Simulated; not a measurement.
ZrSiH$_{5}$OClF$_{2}$: several calculations on one system

## 1. Relaxation

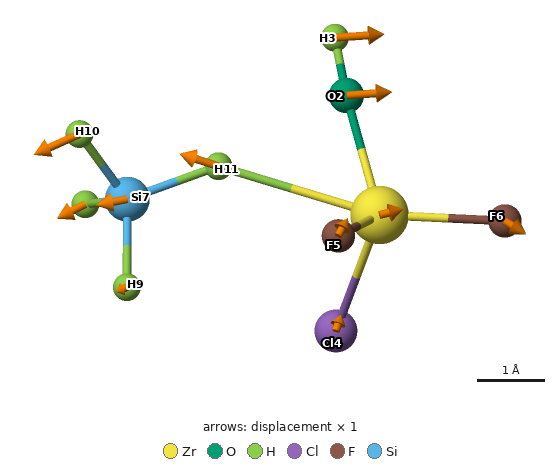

This is a relaxation of ZrSiH5OClF2. The starting structure is drawn; orange arrows show the displacements, at their true length. The two geometries are superimposed by the best rigid fit.

The picture is a ball-and-stick view, seen at a tilt.

The run was meant to prepare an end point of a later path (reaction) calculation, from a guessed geometry; whether the relaxed structure still is that end point isn't judged here.

Method: RHF/def2-SVP.

Input
```yaml
crystal:
  periodic: [false, false, false]
  atoms:
    - { symbol: Zr, position_ang: [-0.198741, -0.304168, -0.055328] }
    - { symbol: O, position_ang: [-0.384376, -0.326759, 1.924252] }
    - { symbol: H, position_ang: [-0.525075, -0.379114, 2.851099] }
    - { symbol: Cl, position_ang: [2.059228, -0.618901, -0.764382] }
    - { symbol: F, position_ang: [-0.969125, 1.242622, -0.844231] }
    - { symbol: F, position_ang: [-1.179803, -1.764821, -0.761448] }
    - { symbol: Si, position_ang: [1.689488, 2.680582, 1.382974] }
    - { symbol: H, position_ang: [2.982845, 2.409069, 2.04802] }
    - { symbol: H, position_ang: [1.911928, 3.086095, -0.018458] }
    - { symbol: H, position_ang: [0.962264, 3.743994, 2.113625] }
    - { symbol: H, position_ang: [0.880368, 1.452503, 1.461876] }
basis:
  gaussian: { orbitals: def2-SVP }
hamiltonian:
  xc: hf
relax:
  f_tol: 0.03
  max_steps: 50
```

Launched with:
```bash
dft run input.yaml --threads 2 --pin off --max-ram 3072MiB --backend cpu --events-out ev --progress --plain --runs-dir out
```

Question: What happened in the run?

Answer: After 17 geometry steps the energy has fallen by 0.335 eV. The largest force component goes from 2.4 to 0.0019 eV/Å. The forces were under the threshold at step 10 (counted from 0), but the run went on from there. The largest moves after the best rigid fit, 0.76 Å, are those of H3 and H10. By element the largest moves are H 0.76 Å, O 0.70 Å, Si 0.48 Å, F 0.39 Å, Zr 0.38 Å, Cl 0.27 Å. Among the contacts that change: Zr1–H11 2.560 → 3.493 Å, Zr1–O2 1.988 → 1.895 Å, Si7–H11 1.473 → 1.484 Å, Zr1–F5 1.900 → 1.905 Å. Bond angles that change, for instance: Cl4–Zr1–F6 106.1° → 109.1°, O2–Zr1–F5 112.6° → 110.0°, F5–Zr1–F6 105.2° → 107.7°.

Limits of the set-up: Hartree-Fock leaves out electron correlation.

## 2. Relaxation

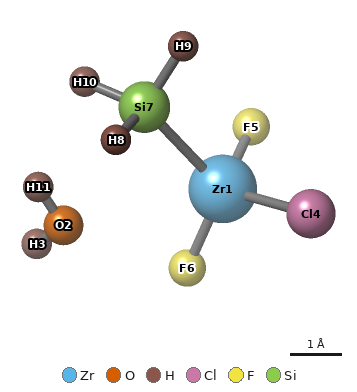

Starting structure of ZrSiH$_{5}$OClF$_{2}$. A ball-and-stick model, seen from a free direction.

The run was meant to prepare an end point of a later path (reaction) calculation, from a guessed geometry; whether the relaxed structure still is that end point isn't judged here.

Level of theory: RHF/def2-SVP.

The input:
```yaml
crystal:
  periodic: [false, false, false]
  atoms:
    - { symbol: Zr, position_ang: [0.340946, 0.340829, -0.630676] }
    - { symbol: O, position_ang: [0.133851, 0.129632, 2.619492] }
    - { symbol: H, position_ang: [-0.675715, -0.159768, 3.020087] }
    - { symbol: Cl, position_ang: [2.2346, -0.385198, -1.862808] }
    - { symbol: F, position_ang: [-0.801281, 1.441015, -1.671393] }
    - { symbol: F, position_ang: [-0.686796, -1.102607, 0.080783] }
    - { symbol: Si, position_ang: [1.410048, 2.197133, 0.935465] }
    - { symbol: H, position_ang: [2.454121, 1.66824, 1.857491] }
    - { symbol: H, position_ang: [2.048586, 3.269539, 0.119924] }
    - { symbol: H, position_ang: [0.398039, 2.86308, 1.808518] }
    - { symbol: H, position_ang: [0.372602, 0.959204, 3.061117] }
basis:
  gaussian: { orbitals: def2-SVP }
hamiltonian:
  xc: hf
relax:
  f_tol: 0.03
  max_steps: 50
output:
  orbitals: {}
```

Command:
```bash
dft run input.yaml --threads 2 --pin off --max-ram 3072MiB --backend cpu --events-out ev --progress --plain --runs-dir out
```

Q: What does the optimiser find from here?

A: The energy falls by 15.4 kcal/mol in 12 accepted moves (16 points after the start). The largest force component goes from 1.3 to 0.023 eV/Å. The line search rejected the trial steps at points 1, 7, 10, 14 of the run, counted from 0. H3 moves most after the best rigid fit: 0.81 Å. By element the largest moves are H 0.81 Å, O 0.56 Å, Cl 0.52 Å, Zr 0.44 Å, F 0.42 Å, Si 0.36 Å. Near-neighbour distances that change, for instance: Zr1–H3 3.823 → 2.850 Å, Zr1–O2 3.264 → 2.317 Å, Zr1–H11 3.743 → 3.055 Å, Zr1–Si7 2.654 → 2.842 Å. New bonds form, among them: Zr1–O2 (3.26 → 2.32 Å). Among the angles between lasting bonds that change: F6–Zr1–Si7 121.7° → 142.2°, Cl4–Zr1–F6 113.1° → 104.4°, F5–Zr1–F6 108.6° → 102.3°. Cost: 74 s on 2 threads of Arm Neoverse V1, with other jobs on the host, peak memory 0.33 GiB.

Final geometry:

```xyz
11

Zr    0.2303    0.3047   -0.2020
O    -0.0581    0.1192    2.0891
H    -0.5840   -0.6254    2.3661
Cl    2.0665   -0.5819   -1.4154
F    -0.9441    1.2980   -1.3045
F    -0.8464   -1.2538    0.2518
Si    1.5923    2.5094    0.9642
H     2.6622    2.0450    1.9042
H     2.2263    3.4653    0.0172
H     0.6638    3.3048    1.8326
H     0.2203    0.6357    2.8347
```

The end point in the same view:

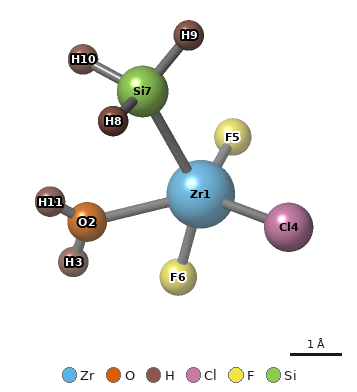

Limits of the set-up: the start holds two separate molecules, 2.3 Å apart at their closest, whose relative position is a soft coordinate and is computed without a dispersion correction; Hartree-Fock leaves out electron correlation.

## 3. Path

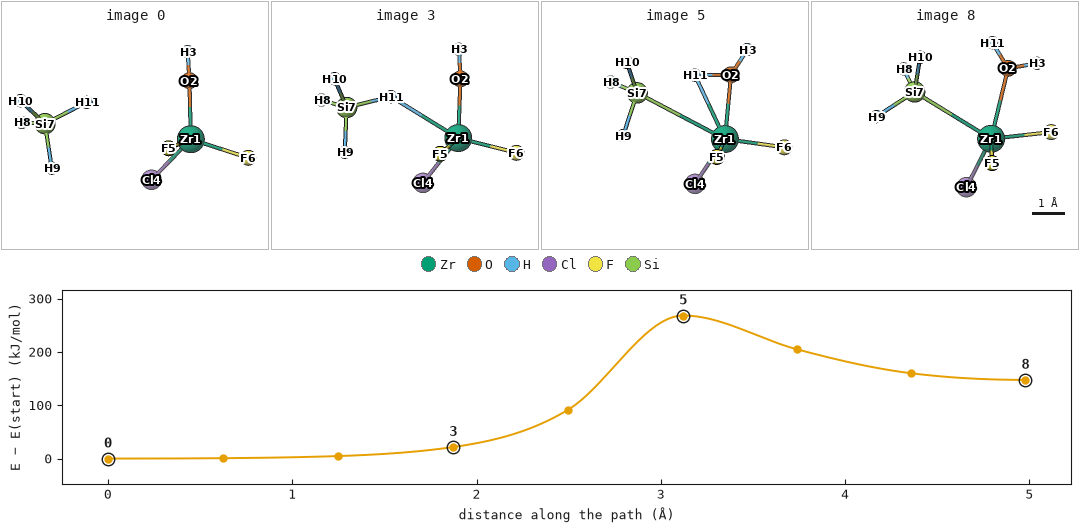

NEB run on ZrSiH5OClF2, made up at the start of ZrHOClF2 and SiH$_{4}$. Images are numbered from 0 (start) to 8 (end). A ball-and-stick model, seen face on.

Theory: RHF/def2-SVP. Settings: 7 movable images; climbing image; force threshold 0.03 eV/Å; iteration limit 60; starting path through a guess of the saddle point.

Read off the barrier and say what moves.

The energy climbs by 268.3 kJ/mol to image 5 and then falls by 120.8 kJ/mol, so the end point sits at +147.6 kJ/mol. Breaking: Si7–H11 (1.48 → 1.96 at the top → 2.98 Å). Forming: O2–H11 (3.38 → 1.17 at the top → 0.95 Å), Zr1–Si7 (4.64 → 3.14 at the top → 2.84 Å). The band converged in 20 iterations. The largest component of the band force went from 10 to 0.029 eV/Å. The climbing image converged on the top of the path. Its vibrational analysis gives one imaginary mode (1692i cm⁻¹), as a transition state must have.

Limits of the set-up: the start holds two separate molecules, 3.3 Å apart at their closest, whose relative position is a soft coordinate and is computed without a dispersion correction; Hartree-Fock leaves out electron correlation.

The run took 7.5 min on 2 threads of Arm Neoverse V1 (shared host), peak memory 0.34 GiB.
